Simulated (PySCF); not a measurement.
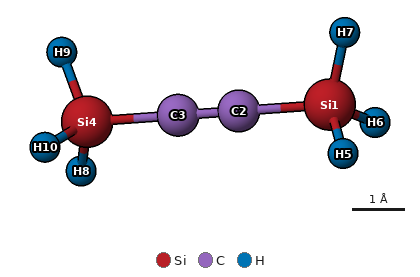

*The structure (ball-and-stick view, seen at a tilt; atoms are numbered from 1 in the order of the input).*

Bond lengths as drawn: C–C 1.22 Å, C–Si 1.84 Å and H–Si 1.49 Å.

Excited-state calculation of C2H6Si2

The run: excited-state calculation of C2H6Si2 (1070-76-4). Method and program: TDDFT B3LYP/def2-SVPD, vertical, gas phase, core orbitals frozen in the response (PySCF 2.14.0).

The geometry comes from this level: PBE0-D3(BJ)/def2-SVP.

## The program's output
```
coarse grid: 9144 points
cycle   1  E = -658.4323034048  dE =  1.694e-03  |g| = 3.380e-01  |ddm| = 6.802e+00
cycle   2  E = -658.4203727076  dE =  1.193e-02  |g| = 3.760e-01  |ddm| = 1.533e+00
cycle   3  E = -658.4639685332  dE = -4.360e-02  |g| = 3.603e-02  |ddm| = 5.409e-01
cycle   4  E = -658.4644437343  dE = -4.752e-04  |g| = 8.000e-03  |ddm| = 9.793e-02
cycle   5  E = -658.4644683542  dE = -2.462e-05  |g| = 9.479e-04  |ddm| = 3.966e-02
cycle   6  E = -658.4644687212  dE = -3.670e-07  |g| = 2.159e-04  |ddm| = 4.948e-03
final grid: 78504 points
cycle   7  E = -658.5552830787  dE = -6.602e-06  |g| = 1.217e-03  |ddm| = 7.214e-02
cycle   8  E = -658.5552827166  dE =  3.621e-07  |g| = 1.665e-03  |ddm| = 6.505e-03
cycle   9  E = -658.5552835029  dE = -7.863e-07  |g| = 5.564e-04  |ddm| = 2.648e-03
cycle  10  E = -658.5552835836  dE = -8.076e-08  |g| = 1.064e-04  |ddm| = 7.567e-04
cycle  11  E = -658.5552835868  dE = -3.132e-09  |g| = 1.650e-05  |ddm| = 2.106e-04
cycle  12  E = -658.5552835869  dE = -9.084e-11  |g| = 1.932e-06  |ddm| = 7.307e-05
```

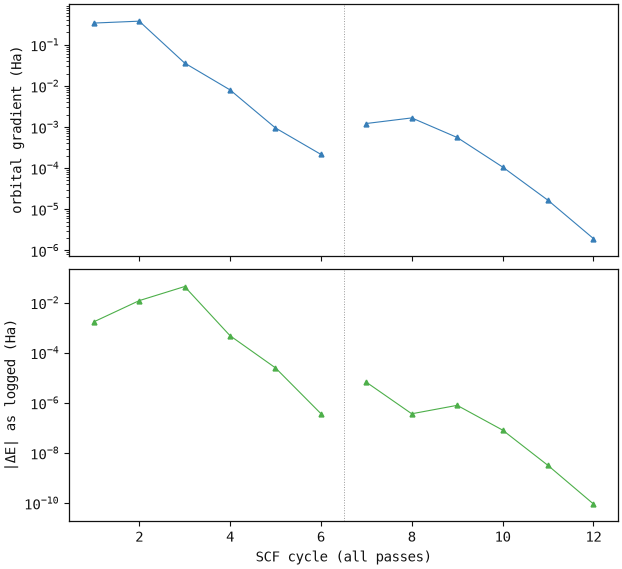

*Convergence of the self-consistent field: orbital gradient and size of the energy change against the SCF cycle. The dotted line marks the change from a coarse to the final integration grid.*

The first 6 cycles use a coarse grid, the final grid takes over at cycle 7, and the field converges after 12 cycles in all.

```
converged SCF energy = -658.5552835869

Static polarisability (au): isotropic 82.670, principal 64.761 64.761 118.487

Singlet excitations
state   eV       nm        f      main configurations
  1   5.4753    226.4   0.00000   H->L+1 0.26, H-1->L 0.26, H->L 0.23
  2   5.6495    219.5   0.00138   H-1->L 0.46, H->L+1 0.46
  3   5.6497    219.5   0.00137   H-1->L+1 0.46, H->L 0.46
  4   7.1118    174.3   0.00003   H->L+2 0.98
  5   7.1121    174.3   0.00003   H-1->L+2 0.98
  6   7.4718    165.9   1.33478   H-1->L+1 0.22, H->L 0.22, H->L+1 0.19
```

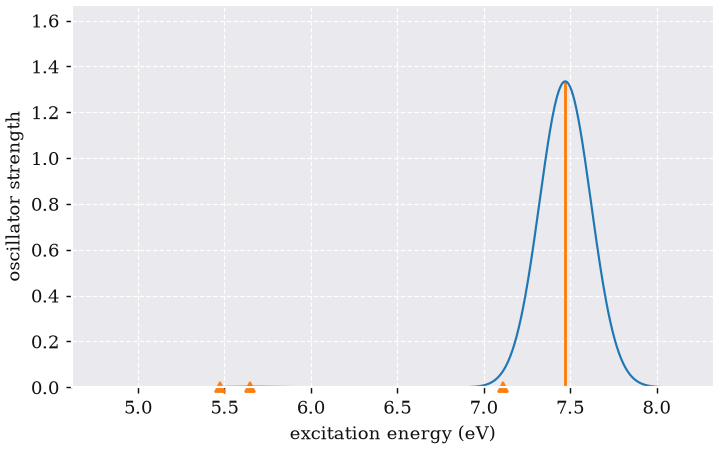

*Computed excitations as sticks (degenerate states added up, dark ones marked on the axis), with a Gaussian envelope of 0.35 eV full width at half maximum, scaled to the tallest.*

Of the 6 states the lowest lies at 5.48 eV (f = 0.000); the strongest line is at 7.47 eV, or 166 nm (f = 1.335).

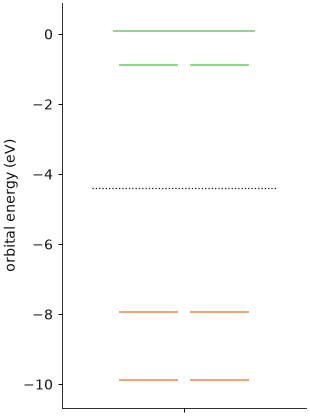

*Orbital energies near the frontier; the dotted line parts filled from empty levels, and levels within 0.02 eV of each other stand side by side.*

Highest filled −7.93 eV, lowest empty −0.88 eV, 7.05 eV apart.

This output came from the following input.

## Input
```
{"job": {"kind": "uv", "xc": "B3LYP", "basis": "def2-SVPD", "nstates": 6, "ntriplets": 0}, "charge": 0, "multiplicity": 1}
Si     2.417511    -0.392560     0.218742
C      0.606177    -0.096600     0.249080
C     -0.602081     0.100214     0.269545
Si    -2.413605     0.395293     0.297234
H      2.720184    -1.680301     0.907489
H      2.883646    -0.461077    -1.196312
H      3.113310     0.724812     0.919837
H     -3.015790    -0.106220    -0.971672
H     -2.674808     1.857534     0.430824
H     -3.015113    -0.327093     1.455079
```

The first line tells a small driver script what to run in PySCF; the rest is the geometry in Å.

Launch command:
```bash
OMP_NUM_THREADS=1 python <driver script> task.json out
```

## Summary

```tsv
quantity	value
outcome	converged
total energy	−658.555284 hartree
HOMO	−7.93 eV
LUMO	−0.88 eV
dipole moment	0.00 D
mean polarisability	82.67 a.u.
lowest excitation	5.48 eV
hardware	1 CPU thread, shared host
wall time	11 s
peak memory	0.56 GiB
```

Hardware used: one thread of Intel Xeon Platinum 8259CL. The machine was shared with other jobs.
